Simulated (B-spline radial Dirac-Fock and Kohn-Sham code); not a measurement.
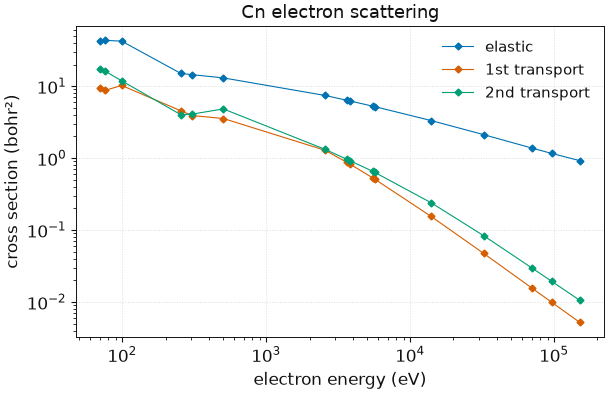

Integrated elastic and transport cross sections for electrons against energy. The figure is for the copernicium atom. Method: Dirac partial waves in the static Dirac–Fock field with Furness–McCarthy exchange, no polarisation or absorption (computed with a radial B-spline solver).

Why does the transport cross section fall faster?

It weights each event by 1 − cos θ, and fast electrons are deflected by small angles: at 151 keV it is 180 times smaller than the elastic one.

What are the elastic and first transport cross sections at 151 keV?

0.920 and 0.00518 bohr².
